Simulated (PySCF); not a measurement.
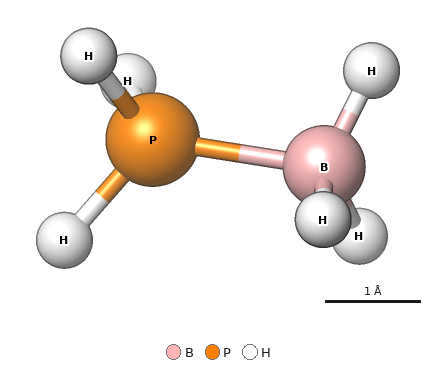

Figure 1. The starting structure (ball-and-stick view, seen at a tilt).

Geometry relaxation of BPH$_{6}$ (part 1 of 3)

System: BPH$_{6}$, SMILES [BH3-][PH3+].
Method: revTPSS/6-31G, RKS, dispersion D3(BJ) (PySCF 2.14.0).

The atoms were displaced at random from an optimised geometry.

Log:
```
#|     Arguments passed to driver run_optimizer():      |#
convergence_set           GAU_TIGHT
customengine              <pyscf.geomopt.geometric_solver.PySCFEngine object>
maxiter                   100
----------------------------------------------------------
Custom engine selected.
Bonds will be generated from interatomic distances less than 1.20 times sum of covalent radii
24 internal coordinates being used (instead of 24 Cartesians)
Internal coordinate system (atoms numbered from 1):
Distance 1-2
Distance 1-3
Distance 1-4
Distance 1-5
Distance 2-6
Distance 2-7
Distance 2-8
Angle 2-1-3
Angle 2-1-4
Angle 2-1-5
Angle 3-1-4
Angle 3-1-5
Angle 4-1-5
Angle 1-2-6
Angle 1-2-7
Angle 1-2-8
Angle 6-2-7
Angle 6-2-8
Angle 7-2-8
Dihedral 3-1-2-6
Dihedral 3-1-2-7
Dihedral 3-1-2-8
Dihedral 4-1-2-6
Dihedral 4-1-2-7
Dihedral 4-1-2-8
Dihedral 5-1-2-6
Dihedral 5-1-2-7
Dihedral 5-1-2-8
Translation-X 1-8
Translation-Y 1-8
Translation-Z 1-8
Rotation-A 1-8
Rotation-B 1-8
Rotation-C 1-8
<class 'geometric.internal.Distance'> : 7
<class 'geometric.internal.Angle'> : 12
<class 'geometric.internal.Dihedral'> : 9
<class 'geometric.internal.TranslationX'> : 1
<class 'geometric.internal.TranslationY'> : 1
<class 'geometric.internal.TranslationZ'> : 1
<class 'geometric.internal.RotationA'> : 1
<class 'geometric.internal.RotationB'> : 1
<class 'geometric.internal.RotationC'> : 1
> ===== Optimization Info: ====
> Job type: Energy minimization
> Maximum number of optimization cycles: 100
> Initial / maximum trust radius (Angstrom): 0.100 / 0.300
> Convergence Criteria:
> Will converge when all 5 criteria are reached:
>  |Delta-E| < 1.00e-06
>  RMS-Grad  < 1.00e-05
>  Max-Grad  < 1.50e-05
>  RMS-Disp  < 4.00e-05
>  Max-Disp  < 6.00e-05
> === End Optimization Info ===

Geometry optimization cycle 1
Cartesian coordinates (Angstrom)
 Atom        New coordinates             dX        dY        dZ
   B  -0.552504   0.279165  -0.869399    0.000000  0.000000  0.000000
   P   0.461561  -0.221883   0.622139    0.000000  0.000000  0.000000
   H  -1.629529   0.281968  -0.523156    0.000000  0.000000  0.000000
   H  -0.374153  -0.758026  -1.649597    0.000000  0.000000  0.000000
   H  -0.063452   1.232745  -1.246740    0.000000  0.000000  0.000000
   H   0.381477   0.731837   1.720199    0.000000  0.000000  0.000000
   H   1.858384  -0.402347   0.549552    0.000000  0.000000  0.000000
   H   0.113154  -1.256017   1.230031    0.000000  0.000000  0.000000

WARN: Mole.unit (angstrom) is changed to Bohr

converged SCF energy = -369.594736199339
--------------- DFRKS_Scanner gradients ---------------
         x                y                z
0 B    -0.0151798827     0.0526437661     0.0447637741
1 P    -0.0360832617    -0.0914960206     0.0106664843
2 H     0.0382917777    -0.0056296385    -0.0131820197
3 H     0.0026380189    -0.0242632359    -0.0127721975
4 H    -0.0099402527    -0.0316392095     0.0163463458
5 H    -0.0037817934     0.0059759111     0.0050693935
6 H    -0.0063216981     0.0000232524     0.0026056832
7 H     0.0303747322     0.0943874251    -0.0535024863
----------------------------------------------
cycle 1: E = -369.594736199  dE = -369.595  norm(grad) = 0.17722
Step    0 : Gradient = 6.266e-02/1.127e-01 (rms/max) Energy = -369.5947361993
Hessian Eigenvalues: 2.30000e-02 5.00000e-02 5.00000e-02 ... 2.99795e-01 3.04435e-01 3.52609e-01

Geometry optimization cycle 2
Cartesian coordinates (Angstrom)
 Atom        New coordinates             dX        dY        dZ
   B  -0.554561   0.270718  -0.925761   -0.002057 -0.008447 -0.056362
   P   0.480894  -0.211401   0.678393    0.019333  0.010482  0.056254
   H  -1.701138   0.295081  -0.566742   -0.071609  0.013113 -0.043586
   H  -0.380821  -0.693316  -1.670699   -0.006668  0.064710 -0.021102
   H  -0.092132   1.281002  -1.379524   -0.028680  0.048257 -0.132784
   H   0.440146   0.725523   1.763766    0.058669 -0.006314  0.043567
   H   1.892317  -0.383950   0.570198    0.033933  0.018397  0.020646
   H   0.110434  -1.396405   1.363823   -0.002720 -0.140388  0.133792
converged SCF energy = -369.62436130855
--------------- DFRKS_Scanner gradients ---------------
         x                y                z
0 B     0.0042695912     0.0138431095     0.0190693245
1 P    -0.0030281323    -0.0077943047    -0.0075560118
2 H     0.0024711383    -0.0041111633    -0.0042801206
3 H    -0.0014238286    -0.0044236411    -0.0038181489
4 H    -0.0013462005    -0.0040576258    -0.0030461912
5 H    -0.0006608418     0.0019414647     0.0003374448
6 H    -0.0004557847     0.0012680605     0.0004246074
7 H     0.0001723879     0.0033305399    -0.0011297388
----------------------------------------------
cycle 2: E = -369.624361309  dE = -0.0296251  norm(grad) = 0.0287104
Step    1 : Displace = 1.028e-01/1.939e-01 (rms/max) Trust = 1.000e-01 (=) Grad = 1.015e-02/2.395e-02 (rms/max) E (change) = -369.6243613085 (-2.963e-02) Quality = 0.987
Hessian Eigenvalues: 2.30000e-02 5.00000e-02 5.00000e-02 ... 2.98004e-01 3.02813e-01 3.59685e-01

Geometry optimization cycle 3
Cartesian coordinates (Angstrom)
 Atom        New coordinates             dX        dY        dZ
   B  -0.564884   0.253925  -0.953448   -0.010323 -0.016794 -0.027687
   P   0.478087  -0.199427   0.684595   -0.002807  0.011975  0.006202
   H  -1.708989   0.306775  -0.561262   -0.007850  0.011694  0.005481
   H  -0.375039  -0.696164  -1.679756    0.005782 -0.002848 -0.009057
   H  -0.086309   1.281785  -1.367965    0.005823  0.000782  0.011558
   H   0.445843   0.725002   1.774019    0.005696 -0.000521  0.010253
   H   1.889320  -0.384761   0.567489   -0.002997 -0.000810 -0.002709
   H   0.117267  -1.399562   1.369686    0.006833 -0.003157  0.005863
converged SCF energy = -369.625734866134
--------------- DFRKS_Scanner gradients ---------------
         x                y                z
0 B     0.0045509310     0.0026366127     0.0077441613
1 P    -0.0021038016    -0.0001697033    -0.0045247509
2 H    -0.0006195486    -0.0024674134    -0.0010885786
3 H    -0.0013805882     0.0006384750    -0.0000751770
4 H     0.0003168028    -0.0013119711    -0.0018249177
5 H    -0.0001309415     0.0002616313    -0.0001992549
6 H    -0.0000655671     0.0004555289    -0.0000101425
7 H    -0.0005696560    -0.0000363066    -0.0000221573
----------------------------------------------
cycle 3: E = -369.625734866  dE = -0.00137356  norm(grad) = 0.0113294
Step    2 : Displace = 1.624e-02/3.399e-02 (rms/max) Trust = 1.414e-01 (+) Grad = 4.006e-03/9.361e-03 (rms/max) E (change) = -369.6257348661 (-1.374e-03) Quality = 1.383
Hessian Eigenvalues: 2.29998e-02 4.46848e-02 5.00000e-02 ... 2.99892e-01 3.08365e-01 3.64129e-01

Geometry optimization cycle 4
Cartesian coordinates (Angstrom)
 Atom        New coordinates             dX        dY        dZ
   B  -0.577285   0.243354  -0.977812   -0.012402 -0.010571 -0.024363
   P   0.477392  -0.196114   0.690826   -0.000695  0.003313  0.006230
   H  -1.713872   0.326248  -0.562159   -0.004883  0.019473 -0.000897
   H  -0.369789  -0.707075  -1.696020    0.005249 -0.010910 -0.016264
   H  -0.089110   1.285360  -1.353879   -0.002801  0.003575  0.014086
   H   0.449691   0.724770   1.781551    0.003848 -0.000232  0.007532
   H   1.888545  -0.387807   0.569284   -0.000775 -0.003046  0.001795
   H   0.130079  -1.402044   1.381670    0.012812 -0.002481  0.011983
converged SCF energy = -369.626162138822
--------------- DFRKS_Scanner gradients ---------------
         x                y                z
0 B     0.0024148763    -0.0015406725     0.0014470429
1 P    -0.0009877929     0.0030619805    -0.0019228806
2 H    -0.0011841833    -0.0002535271     0.0006475244
3 H    -0.0003229366     0.0002063275    -0.0001326249
4 H     0.0004577786     0.0004214628    -0.0001656607
5 H     0.0000677830    -0.0003601176    -0.0001402486
6 H     0.0000768394    -0.0001873127    -0.0001074354
7 H    -0.0005239692    -0.0013317038     0.0003734896
----------------------------------------------
cycle 4: E = -369.626162139  dE = -0.000427273  norm(grad) = 0.00540436
Step    3 : Displace = 1.711e-02/2.934e-02 (rms/max) Trust = 2.000e-01 (+) Grad = 1.911e-03/3.748e-03 (rms/max) E (change) = -369.6261621388 (-4.273e-04) Quality = 1.134
Hessian Eigenvalues: 2.29995e-02 4.34641e-02 5.00000e-02 ... 3.00162e-01 3.09548e-01 3.64453e-01

Geometry optimization cycle 5
Cartesian coordinates (Angstrom)
 Atom        New coordinates             dX        dY        dZ
   B  -0.581888   0.243395  -0.983480   -0.004603  0.000041 -0.005669
   P   0.478460  -0.200742   0.693440    0.001068 -0.004628  0.002614
   H  -1.716143   0.332592  -0.568368   -0.002271  0.006344 -0.006209
   H  -0.369538  -0.707168  -1.698811    0.000252 -0.000093 -0.002791
   H  -0.092585   1.286553  -1.353141   -0.003474  0.001193  0.000738
   H   0.450889   0.723209   1.782491    0.001198 -0.001561  0.000940
   H   1.889926  -0.389345   0.571847    0.001382 -0.001538  0.002563
   H   0.136723  -1.403469   1.389565    0.006644 -0.001426  0.007895
converged SCF energy = -369.626215408979
--------------- DFRKS_Scanner gradients ---------------
         x                y                z
0 B     0.0011920249    -0.0014693249     0.0003701919
1 P    -0.0003469142     0.0016798121    -0.0009964851
2 H    -0.0005472360     0.0002557591     0.0002654903
3 H    -0.0000901848     0.0002980529     0.0001404391
4 H    -0.0000488580     0.0003950852    -0.0000368327
5 H     0.0000349725    -0.0002094113    -0.0000015246
6 H     0.0000528132    -0.0001725012     0.0000120311
7 H    -0.0002478705    -0.0007606848     0.0002493267
----------------------------------------------
cycle 5: E = -369.626215409  dE = -5.32702e-05  norm(grad) = 0.00302389
Step    4 : Displace = 6.246e-03/1.047e-02 (rms/max) Trust = 2.828e-01 (+) Grad = 1.069e-03/1.984e-03 (rms/max) E (change) = -369.6262154090 (-5.327e-05) Quality = 1.360
Hessian Eigenvalues: 2.29981e-02 4.37411e-02 4.99999e-02 ... 2.91734e-01 3.01322e-01 3.50045e-01

Geometry optimization cycle 6
Cartesian coordinates (Angstrom)
 Atom        New coordinates             dX        dY        dZ
   B  -0.584906   0.244638  -0.986345   -0.003018  0.001244 -0.002865
   P   0.478684  -0.205254   0.695104    0.000224 -0.004513  0.001664
   H  -1.717486   0.334691  -0.571915   -0.001343  0.002099 -0.003547
   H  -0.370553  -0.706643  -1.701610   -0.001015  0.000524 -0.002799
   H  -0.091977   1.286708  -1.351700    0.000607  0.000155  0.001441
   H   0.451040   0.722353   1.781786    0.000151 -0.000856 -0.000706
   H   1.890410  -0.389497   0.572548    0.000483 -0.000153  0.000701
   H   0.140841  -1.404460   1.395340    0.004118 -0.000991  0.005775
converged SCF energy = -369.626231409978
--------------- DFRKS_Scanner gradients ---------------
         x                y                z
0 B     0.0001758385    -0.0004371090     0.0001451699
1 P    -0.0000088393     0.0002696379    -0.0002793018
2 H     0.0000306259     0.0002710561    -0.0000195106
3 H     0.0000746380    -0.0000474320     0.0000045005
4 H    -0.0002366030     0.0001415943     0.0000131726
5 H     0.0000143414    -0.0000417984     0.0000714437
6 H    -0.0000017140    -0.0000516323     0.0000531639
7 H    -0.0000493706    -0.0000885604     0.0000169324
----------------------------------------------
cycle 6: E = -369.62623141  dE = -1.6001e-05  norm(grad) = 0.000758817
Step    5 : Displace = 3.944e-03/7.348e-03 (rms/max) Trust = 3.000e-01 (+) Grad = 2.683e-04/4.930e-04 (rms/max) E (change) = -369.6262314100 (-1.600e-05) Quality = 1.192
Hessian Eigenvalues: 2.29940e-02 4.02253e-02 4.83547e-02 ... 2.96824e-01 3.03471e-01 3.49368e-01

Geometry optimization cycle 7
Cartesian coordinates (Angstrom)
 Atom        New coordinates             dX        dY        dZ
   B  -0.585717   0.245166  -0.987033   -0.000810  0.000528 -0.000688
   P   0.478386  -0.207049   0.695541   -0.000298 -0.001795  0.000437
   H  -1.718120   0.334113  -0.572742   -0.000634 -0.000578 -0.000827
   H  -0.371600  -0.705685  -1.702838   -0.001047  0.000959 -0.001228
   H  -0.089768   1.286234  -1.350523    0.002209 -0.000474  0.001177
   H   0.450645   0.722248   1.780817   -0.000394 -0.000105 -0.000968
   H   1.890236  -0.389360   0.572007   -0.000174  0.000137 -0.000542
   H   0.142136  -1.405156   1.397358    0.001295 -0.000696  0.002019
converged SCF energy = -369.626233874727
--------------- DFRKS_Scanner gradients ---------------
         x                y                z
0 B    -0.0000440648    -0.0000962180     0.0000060531
1 P     0.0000425906    -0.0000909769    -0.0000172757
2 H     0.0001037181     0.0001173130    -0.0000430935
3 H     0.0000481623    -0.0000211387     0.0000331529
4 H    -0.0001455784     0.0000178574     0.0000099755
5 H     0.0000062664    -0.0000010828     0.0000444568
6 H    -0.0000066748    -0.0000029415     0.0000338448
7 H    -0.0000055102     0.0000922077    -0.0000605964
----------------------------------------------
cycle 7: E = -369.626233875  dE = -2.46475e-06  norm(grad) = 0.00029816
Step    6 : Displace = 1.700e-03/2.662e-03 (rms/max) Trust = 3.000e-01 (=) Grad = 1.054e-04/1.624e-04 (rms/max) E (change) = -369.6262338747 (-2.465e-06) Quality = 1.295
Hessian Eigenvalues: 2.29666e-02 3.33078e-02 4.65672e-02 ... 2.99384e-01 3.04034e-01 3.59060e-01

Geometry optimization cycle 8
Cartesian coordinates (Angstrom)
 Atom        New coordinates             dX        dY        dZ
   B  -0.585934   0.245306  -0.987252   -0.000217  0.000140 -0.000219
   P   0.478000  -0.208069   0.695640   -0.000385 -0.001020  0.000100
   H  -1.718545   0.333469  -0.573065   -0.000425 -0.000643 -0.000323
   H  -0.372425  -0.705056  -1.703940   -0.000825  0.000629 -0.001103
   H  -0.087730   1.285777  -1.349466    0.002038 -0.000457  0.001057
   H   0.450235   0.722151   1.780030   -0.000411 -0.000097 -0.000787
   H   1.889908  -0.389431   0.571274   -0.000328 -0.000071 -0.000733
   H   0.142857  -1.405929   1.398446    0.000721 -0.000773  0.001087
converged SCF energy = -369.626234511027
--------------- DFRKS_Scanner gradients ---------------
         x                y                z
0 B    -0.0000590669     0.0000625447    -0.0000360825
1 P     0.0000382733    -0.0000970273     0.0000734110
2 H     0.0000410422    -0.0000034753    -0.0000060995
3 H     0.0000117560    -0.0000194400     0.0000087051
4 H    -0.0000312609    -0.0000240347     0.0000009803
5 H     0.0000016859     0.0000029810     0.0000101939
6 H    -0.0000031063     0.0000082666     0.0000110447
7 H    -0.0000004972     0.0000846854    -0.0000552883
----------------------------------------------
cycle 8: E = -369.626234511  dE = -6.36299e-07  norm(grad) = 0.000198486
Step    7 : Displace = 1.240e-03/2.148e-03 (rms/max) Trust = 3.000e-01 (=) Grad = 7.018e-05/1.275e-04 (rms/max) E (change) = -369.6262345110 (-6.363e-07) Quality = 1.084
Hessian Eigenvalues: 2.28802e-02 3.07439e-02 4.66416e-02 ... 2.93071e-01 3.01751e-01 3.52803e-01

Geometry optimization cycle 9
Cartesian coordinates (Angstrom)
 Atom        New coordinates             dX        dY        dZ
   B  -0.585876   0.245183  -0.987278    0.000058 -0.000124 -0.000026
   P   0.477792  -0.208539   0.695538   -0.000208 -0.000470 -0.000102
   H  -1.718656   0.333391  -0.573298   -0.000111 -0.000078 -0.000233
   H  -0.372663  -0.704880  -1.704391   -0.000238  0.000176 -0.000450
   H  -0.086976   1.285567  -1.349008    0.000754 -0.000210  0.000458
   H   0.450064   0.721904   1.779699   -0.000171 -0.000247 -0.000331
   H   1.889710  -0.389705   0.570847   -0.000198 -0.000274 -0.000427
   H   0.143113  -1.406492   1.398732    0.000256 -0.000563  0.000287
converged SCF energy = -369.626234589761
--------------- DFRKS_Scanner gradients ---------------
         x                y                z
0 B    -0.0000223508     0.0000517148    -0.0000362928
1 P     0.0000268611    -0.0000273655     0.0000499483
2 H    -0.0000006639    -0.0000263442     0.0000095773
3 H    -0.0000030417    -0.0000044369     0.0000071090
4 H     0.0000032015    -0.0000160308    -0.0000041803
5 H    -0.0000003542     0.0000012771     0.0000005889
6 H    -0.0000000359     0.0000035713     0.0000044080
7 H    -0.0000048670     0.0000318957    -0.0000242752
```

Cost: the PySCF run behind this (8 atoms in its input) took 55 s on one thread of Arm Neoverse V2. The host was shared, so the time is rough.
